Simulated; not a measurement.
## BH3ClF: geometry relaxation

- system: BH3ClF
- method: RKS B3LYP-D4/def2-SVP

The input holds or restrains some coordinates. It belongs to a series of runs on one base structure; here: pulled along the bonds that form and break, towards end B. Figures and captions count atoms from 1; the log counts them from 0 in places.

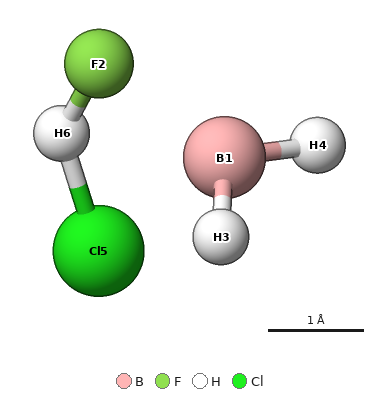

The structure as given in the input (ball-and-stick view, seen at a tilt; atoms are numbered from 1 in the order of the input).

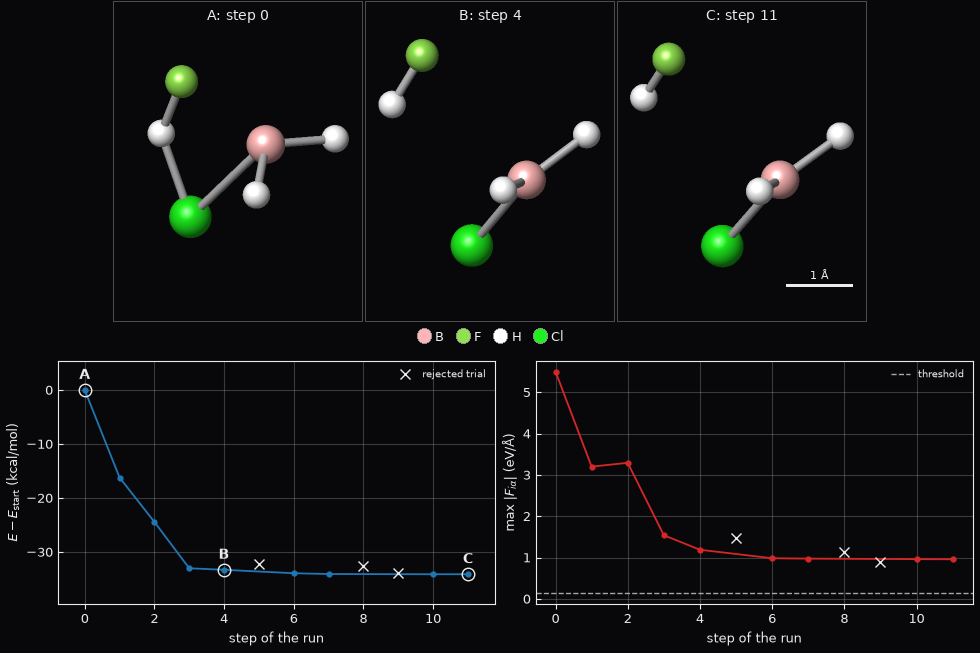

Frames of the restrained relaxation (ball-and-stick view, seen at a tilt) above the curves, on which the letters mark them (the first geometry is step 0 here and step 1 in the log).

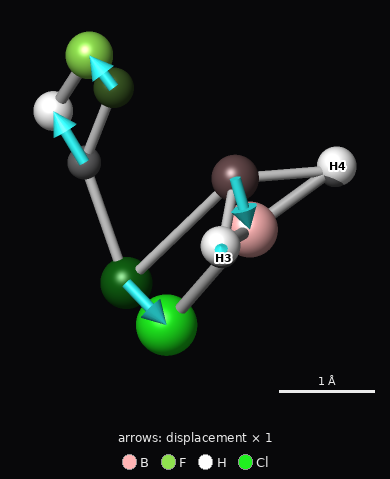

Start (faint) and end (solid) with the displacements as teal arrows, at true length (ball-and-stick view, seen at a tilt). The two geometries are laid on each other by the best rigid fit. The atom that moves furthest after the best rigid fit is H6 (0.63 Å). Largest moves by element: H 0.63 Å, Cl 0.62 Å, B 0.58 Å, F 0.43 Å. Among the contacts that change: Cl5–H6 1.380 → 2.568 Å, B1–Cl5 2.160 → 1.828 Å, F2–H6 1.068 → 0.927 Å, B1–H3 1.190 → 1.196 Å. Bonds break: Cl5–H6 (1.38 → 2.57 Å). Among the angles that change: H3–B1–Cl5 97.0° → 116.7°, H4–B1–Cl5 101.2° → 116.6°, H3–B1–H4 120.0° → 126.3°. Over 11 geometry steps the energy falls by 34.1 kcal/mol. Largest force component: 5.5 eV/Å at the start, 0.96 eV/Å at the end. The line search rejected the trial steps at points 5, 8, 9 (counted from 0) and went back. (Atoms are counted from 1 in the order of the input.)

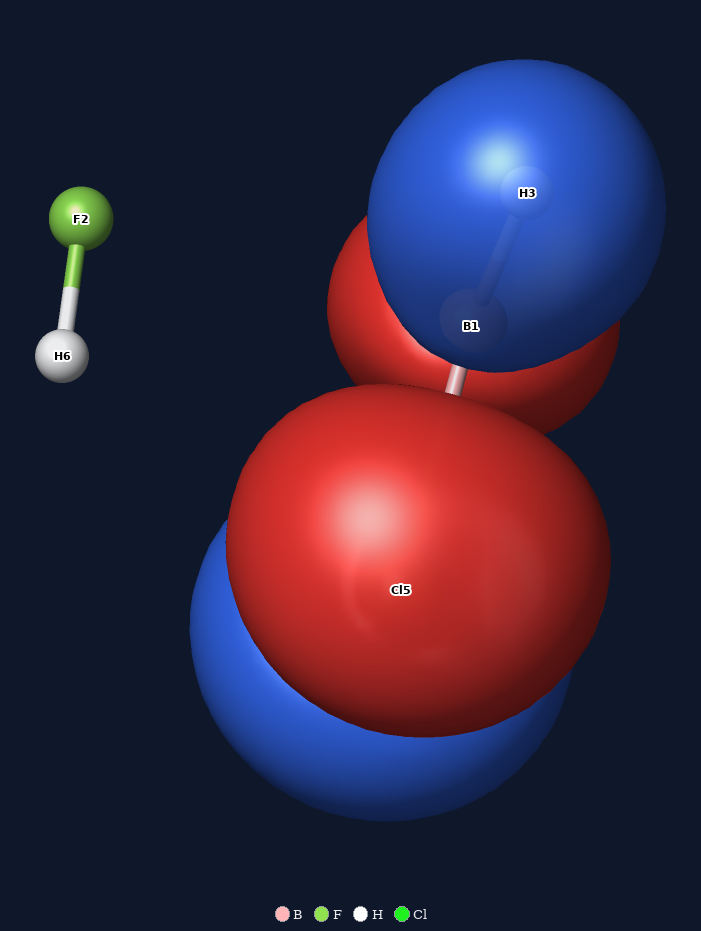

One frontier orbital at ±0.1 Å⁻³ᐟ² (blue and red are the two phases), seen at a tilt. The HOMO, at −8.34 eV.

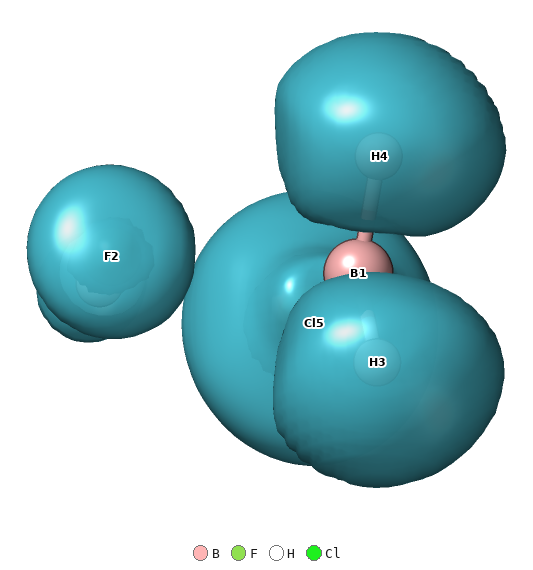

Isosurface of the ELF at 0.75 (cyan), seen from the side. Core shells and regions of very low density are left out. Values along the shortest contacts: B1···F2 (2.52 Å): the ELF is only about 0.10 between them.

The input and output of the run follow.

Input
```yaml
crystal:
  periodic: [false, false, false]
  atoms:
    - { symbol: B, position_ang: [0.0, 0.0, 0.0] }
    - { symbol: F, position_ang: [0.0, 0.0, 1.67] }
    - { symbol: H, position_ang: [1.0305, 0.0, -0.595] }
    - { symbol: H, position_ang: [-1.0305, 0.0, -0.595] }
    - { symbol: Cl, position_ang: [0.0903, -2.0478, 0.6811] }
    - { symbol: H, position_ang: [0.047, -1.0669, 1.6505] }
basis:
  gaussian: { orbitals: def2-SVP }
hamiltonian:
  xc: b3lyp
  dispersion: d4
relax:
  f_tol: 0.15
  max_steps: 25
  restrain:
    - { distance: [0, 4], at: 1.86, k: 30.0 }
    - { distance: [5, 1], at: 0.92, k: 30.0 }
    - { distance: [0, 1], at: 2.52, k: 30.0 }
    - { distance: [5, 4], at: 2.57, k: 30.0 }
output:
  orbitals: {}
```

Launch command:
```bash
dft run input.yaml --threads 1 --pin off --max-ram 2048MiB --backend cpu --events-out ev --progress --plain --runs-dir out
```

Log
```
The last accepted step is kept in [file] (removed where the run ends without a failure and the disk answers)
Engine: dft, aarch64-unknown-linux-gnu
Functional definition: B3LYP
  parameter a0 = 0.2
  parameter ax = 0.72
  parameter ac = 0.81
  exchange = (1 - a0 - ax)*slater_x + ax*b88_x + a0*exact_x
  correlation = (1 - ac)*vwn_rpa_c + ac*lyp_c
648 factors; integrals over basis functions are off by at most 3.2e-4 eV
mean field evaluation 1: about -15956.6123 eV, gradient 2.2e1 eV
mean field evaluation 2: about -15956.2909 eV, gradient 2.9e1 eV
mean field evaluation 4: about -15957.5180 eV, gradient 6.3e-1 eV
mean field evaluation 8: about -15957.5400 eV, gradient 3.2e-2 eV
mean field -15957.53997595 eV, -586.4287777069 hartree, gradient 2.2e-5 eV, S^2 0.000000; 0 other end points of the search recorded, 0 dependent functions left out
the calculation of the forces begins
reference -15957.54016462 eV, -586.4287846405 hartree; 17, 17 occupied and 44, 44 virtual orbitals, 648 factors
relax step   1: F+E_penalty+E_count = -15957.66633119 eV  Δ(F+E_penalty+E_count) = +0.000e0 eV  max|allowed force component| = 5.501e0 eV/Å  E_restraint = 33.76599975 eV  max|allowed force component, restraints' pulls added| = 3.075e1 eV/Å  Δτ_max = 0.0000 Å  (24 SCF iters, accepted)
  distance B 0 - Cl 4 = 2.1600 Å
  distance H 5 - F 1 = 1.0681 Å
  distance B 0 - F 1 = 1.6700 Å
  distance H 5 - Cl 4 = 1.3798 Å
these checks for a lower state are left out or cut short: starts, cluster_reference, orbital_swaps, neighbouring_geometries, increment
648 factors; integrals over basis functions are off by at most 4.7e-4 eV
mean field evaluation 16: about -15958.2222 eV, gradient 1.1e0 eV
mean field -15958.24682208 eV, -586.4547538232 hartree, gradient 1.6e-5 eV, S^2 0.000000; 0 other end points of the search recorded, 0 dependent functions left out
[... from here on the field's lines of each further geometry are left out, up to the last ...]
relax step   2: F+E_penalty+E_count = -15958.36976806 eV  Δ(F+E_penalty+E_count) = -7.034e-1 eV  max|allowed force component| = 3.200e0 eV/Å  E_restraint = 16.57902077 eV  max|allowed force component, restraints' pulls added| = 2.114e1 eV/Å  Δτ_max = 0.1938 Å  (32 SCF iters, accepted)
relax step   3: F+E_penalty+E_count = -15958.72617057 eV  Δ(F+E_penalty+E_count) = -3.564e-1 eV  max|allowed force component| = 3.293e0 eV/Å  E_restraint = 5.40795213 eV  max|allowed force component, restraints' pulls added| = 1.271e1 eV/Å  Δτ_max = 0.1948 Å  (28 SCF iters, accepted)
relax step   4: F+E_penalty+E_count = -15959.09814962 eV  Δ(F+E_penalty+E_count) = -3.720e-1 eV  max|allowed force component| = 1.540e0 eV/Å  E_restraint = 0.36579519 eV  max|allowed force component, restraints' pulls added| = 3.583e0 eV/Å  Δτ_max = 0.1947 Å  (28 SCF iters, accepted)
relax step   5: F+E_penalty+E_count = -15959.11039842 eV  Δ(F+E_penalty+E_count) = -1.225e-2 eV  max|allowed force component| = 1.188e0 eV/Å  E_restraint = 0.03819907 eV  max|allowed force component, restraints' pulls added| = 9.814e-1 eV/Å  Δτ_max = 0.2000 Å  (33 SCF iters, accepted)
relax step   6: F+E_penalty+E_count = -15959.06202992 eV  Δ(F+E_penalty+E_count) = +4.837e-2 eV  max|allowed force component| = 1.485e0 eV/Å  E_restraint = 0.08980302 eV  max|allowed force component, restraints' pulls added| = 2.778e0 eV/Å  Δτ_max = 0.1945 Å  (27 SCF iters, rejected (line search))
relax step   7: F+E_penalty+E_count = -15959.13802516 eV  Δ(F+E_penalty+E_count) = -2.763e-2 eV  max|allowed force component| = 9.833e-1 eV/Å  E_restraint = 0.01801995 eV  max|allowed force component, restraints' pulls added| = 3.152e-1 eV/Å  Δτ_max = 0.0972 Å  (28 SCF iters, accepted)
relax step   8: F+E_penalty+E_count = -15959.14426250 eV  Δ(F+E_penalty+E_count) = -6.237e-3 eV  max|allowed force component| = 9.737e-1 eV/Å  E_restraint = 0.01683770 eV  max|allowed force component, restraints' pulls added| = 8.910e-2 eV/Å  Δτ_max = 0.1000 Å  (28 SCF iters, accepted)
relax step   9: F+E_penalty+E_count = -15959.08214961 eV  Δ(F+E_penalty+E_count) = +6.211e-2 eV  max|allowed force component| = 1.127e0 eV/Å  E_restraint = 0.03268711 eV  max|allowed force component, restraints' pulls added| = 1.732e0 eV/Å  Δτ_max = 0.1488 Å  (27 SCF iters, rejected (line search))
relax step  10: F+E_penalty+E_count = -15959.13519578 eV  Δ(F+E_penalty+E_count) = +9.067e-3 eV  max|allowed force component| = 8.847e-1 eV/Å  E_restraint = 0.01960078 eV  max|allowed force component, restraints' pulls added| = 8.374e-1 eV/Å  Δτ_max = 0.0729 Å  (28 SCF iters, rejected (line search))
relax step  11: F+E_penalty+E_count = -15959.14601226 eV  Δ(F+E_penalty+E_count) = -1.750e-3 eV  max|allowed force component| = 9.614e-1 eV/Å  E_restraint = 0.01784048 eV  max|allowed force component, restraints' pulls added| = 3.606e-1 eV/Å  Δτ_max = 0.0356 Å  (28 SCF iters, accepted)
the calculation of the forces begins
reference -15959.03104840 eV, -586.4835736088 hartree; 17, 17 occupied and 44, 44 virtual orbitals, 649 factors
relax step  12: F+E_penalty+E_count = -15959.14585275 eV  Δ(F+E_penalty+E_count) = +1.595e-4 eV  max|allowed force component| = 9.582e-1 eV/Å  E_restraint = 0.01656108 eV  max|allowed force component, restraints' pulls added| = 1.237e-2 eV/Å  Δτ_max = 0.0172 Å  (28 SCF iters, accepted)
  distance B 0 - Cl 4 = 1.8278 Å
  distance H 5 - F 1 = 0.9271 Å
  distance B 0 - F 1 = 2.5162 Å
  distance H 5 - Cl 4 = 2.5684 Å
649 factors; integrals over basis functions are off by at most 9.4e-4 eV
mean field evaluation 96: about -15957.3397 eV, gradient 3.0e1 eV
mean field -15959.03085450 eV, -586.4835664833 hartree, gradient 1.8e-5 eV, S^2 0.000000; 1 other end points of the search recorded, 0 dependent functions left out
the calculation of the forces begins
reference -15959.03104840 eV, -586.4835736088 hartree; 17, 17 occupied and 44, 44 virtual orbitals, 649 factors
Total energy: -15959.14604664 eV, -586.4877997164 hartree
Atom 0 at     0.017303    -0.446058    -0.378330 Å, force     0.019341    -0.899277     0.366879 eV/Å
Atom 1 at     0.007203     0.174645     2.060091 Å, force    -0.007238     0.194777    -0.147760 eV/Å
Atom 2 at     1.070138     0.084128    -0.580361 Å, force    -0.000768    -0.003349    -0.002471 eV/Å
Atom 3 at    -1.062963     0.025249    -0.582349 Å, force     0.004771    -0.001711     0.000235 eV/Å
Atom 4 at     0.064682    -2.211333     0.093289 Å, force    -0.022976     0.958241    -0.214815 eV/Å
Atom 5 at     0.040936    -0.741331     2.199259 Å, force     0.006872    -0.248680    -0.002068 eV/Å
Dipole moment:     0.007174    -0.133983     0.082940 e Å
```

Trajectory as extended XYZ (Å, eV, eV/Å), 12 frames, from step=1 to step=12
```
6
Properties=species:S:1:pos:R:3:forces:R:3 step=1 energy=-15957.66633
B     0.0000    0.0000    0.0000    0.1311  -2.8761   1.0594
F     0.0000    0.0000    1.6700   -0.2189   5.5014  -0.6394
H     1.0305    0.0000   -0.5950    0.4448   0.9909   0.5642
H    -1.0305    0.0000   -0.5950   -0.4711   0.8237   0.6059
Cl    0.0903   -2.0478    0.6811    0.0808  -3.8030  -2.8237
H     0.0470   -1.0669    1.6505    0.0333  -0.6370   1.2336
6
Properties=species:S:1:pos:R:3:forces:R:3 step=2 energy=-15958.36977
B     0.0035   -0.1201   -0.0977    0.0860  -3.1998   0.9013
F    -0.0020    0.0570    1.8188   -0.0105   0.6064  -0.9318
H     1.0484    0.0127   -0.6011    0.7659   0.9442   0.3097
H    -1.0469    0.0102   -0.5996   -0.7048   0.7450   0.4016
Cl    0.0923   -2.1223    0.5022   -0.1196   0.5226  -0.7278
H     0.0420   -0.9522    1.7890   -0.0172   0.3815   0.0470
6
Properties=species:S:1:pos:R:3:forces:R:3 step=3 energy=-15958.72617
B     0.0072   -0.2483   -0.2136    0.0297  -3.2927   0.5117
F    -0.0027    0.0825    1.9481   -0.0758   1.9283  -0.4208
H     1.0633    0.0252   -0.6010    0.8504   0.8707   0.1018
H    -1.0599    0.0197   -0.5978   -0.7001   0.6260   0.2246
Cl    0.0922   -2.1598    0.3322   -0.1753   1.5429  -0.4714
H     0.0371   -0.8340    1.9438    0.0712  -1.6753   0.0542
6
Properties=species:S:1:pos:R:3:forces:R:3 step=4 energy=-15959.09815
B     0.0109   -0.3970   -0.3384    0.0896  -1.5401   0.2370
F    -0.0048    0.1475    2.0502   -0.0493   1.1948  -0.2578
H     1.0840    0.0484   -0.5930    0.0298   0.3199   0.0501
H    -1.0758    0.0329   -0.5864    0.0341   0.1111   0.1148
Cl    0.0880   -2.1847    0.1547   -0.1564   1.1302  -0.2275
H     0.0349   -0.7617    2.1246    0.0522  -1.2159   0.0834
6
Properties=species:S:1:pos:R:3:forces:R:3 step=5 energy=-15959.11040
B     0.0199   -0.4629   -0.3538   -0.3089  -0.9430   0.4193
F    -0.1399    0.1711    2.0568    0.1065  -0.0443  -0.1566
H     1.0775    0.0704   -0.4918    0.1319  -0.0475  -0.0332
H    -1.0454    0.0430   -0.5613    0.0456  -0.0744  -0.0867
Cl    0.0107   -2.2467    0.0876    0.0935   1.1885  -0.2415
H     0.2145   -0.6897    2.0741   -0.0686  -0.0792   0.0988
6
Properties=species:S:1:pos:R:3:forces:R:3 step=6 energy=-15959.06203 accepted=F
B    -0.0092   -0.4408   -0.3629    0.1584  -0.8661  -0.0589
F    -0.2017    0.0981    2.1066    1.2188  -1.4743   0.0377
H     1.0728    0.0747   -0.5150   -0.1934  -0.0950   0.2335
H    -1.0402    0.0357   -0.7343   -0.0778   0.0594   0.1631
Cl   -0.0436   -2.1955    0.1132    0.1035   0.8911  -0.1832
H     0.3592   -0.6869    2.2040   -1.2095   1.4848  -0.1922
6
Properties=species:S:1:pos:R:3:forces:R:3 step=7 energy=-15959.13803
B    -0.0021   -0.4511   -0.3745    0.0546  -0.8965   0.4325
F    -0.0597    0.1715    2.0589    0.0041   0.0525  -0.1264
H     1.0655    0.0817   -0.4770   -0.0458  -0.0105  -0.0642
H    -1.0656    0.0235   -0.6464    0.0107  -0.0082  -0.0189
Cl    0.0181   -2.2198    0.0905   -0.0017   0.9833  -0.2296
H     0.1812   -0.7206    2.1601   -0.0219  -0.1206   0.0065
6
Properties=species:S:1:pos:R:3:forces:R:3 step=8 energy=-15959.14426
B     0.0120   -0.4444   -0.3712    0.0248  -0.9240   0.2481
F    -0.0197    0.1726    2.0686   -0.0065   0.1430  -0.1572
H     1.0679    0.0843   -0.5625    0.0078  -0.0049   0.0461
H    -1.0603    0.0240   -0.6148   -0.0265   0.0161   0.0493
Cl    0.0465   -2.2118    0.0928   -0.0020   0.9737  -0.1822
H     0.0909   -0.7395    2.1988    0.0023  -0.2039  -0.0041
6
Properties=species:S:1:pos:R:3:forces:R:3 step=9 energy=-15959.08215 accepted=F
B     0.0459   -0.4929   -0.3888   -0.7346  -0.4329   0.7513
F    -0.0895    0.2139    2.0337    0.2603  -0.9037   0.0005
H     1.0761    0.0908   -0.5417    0.1909  -0.2337  -0.1648
H    -1.0387    0.0487   -0.4697    0.3543  -0.3312  -0.2465
Cl    0.0394   -2.2672    0.0545    0.1436   1.1274  -0.3039
H     0.1041   -0.7080    2.1236   -0.2145   0.7740  -0.0366
6
Properties=species:S:1:pos:R:3:forces:R:3 step=10 energy=-15959.13520 accepted=F
B     0.0191   -0.4419   -0.4077   -0.0047  -0.8558   0.6635
F    -0.0046    0.1516    2.0380    0.0283  -0.2861   0.0478
H     1.0737    0.0888   -0.6041   -0.0181  -0.0302  -0.0768
H    -1.0630    0.0373   -0.5899    0.0378  -0.0369  -0.0848
Cl    0.0645   -2.1916    0.1212   -0.0175   0.8847  -0.3648
H     0.0476   -0.7589    2.2541   -0.0258   0.3242  -0.1849
6
Properties=species:S:1:pos:R:3:forces:R:3 step=11 energy=-15959.14601
B     0.0162   -0.4460   -0.3783    0.0093  -0.8879   0.3412
F    -0.0003    0.1742    2.0613    0.0058  -0.0438  -0.1129
H     1.0688    0.0867   -0.5767    0.0043  -0.0190   0.0131
H    -1.0615    0.0252   -0.5957   -0.0021  -0.0030   0.0151
Cl    0.0577   -2.2108    0.0946   -0.0092   0.9614  -0.2125
H     0.0564   -0.7441    2.2062   -0.0079  -0.0077  -0.0439
6
Properties=species:S:1:pos:R:3:forces:R:3 step=12 energy=-15959.14585
B     0.0173   -0.4461   -0.3783    0.0193  -0.8993   0.3669
F     0.0072    0.1746    2.0601   -0.0072   0.1948  -0.1478
H     1.0701    0.0841   -0.5804   -0.0008  -0.0033  -0.0025
H    -1.0630    0.0252   -0.5823    0.0048  -0.0017   0.0002
Cl    0.0647   -2.2113    0.0933   -0.0230   0.9582  -0.2148
H     0.0409   -0.7413    2.1993    0.0069  -0.2487  -0.0021
```

Key numbers

```tsv
quantity	value
outcome	converged under the restraints of the input
total energy	−15959.1460 eV
mean-field energy	−15959.0310 eV
largest force (length of the vector) at the end, held atoms and coordinates included	0.982 eV/Å
hardware	1 thread of Arm Neoverse V2, 24 GiB of memory available, shared host
wall time	17 s
peak memory	0.13 GiB
```
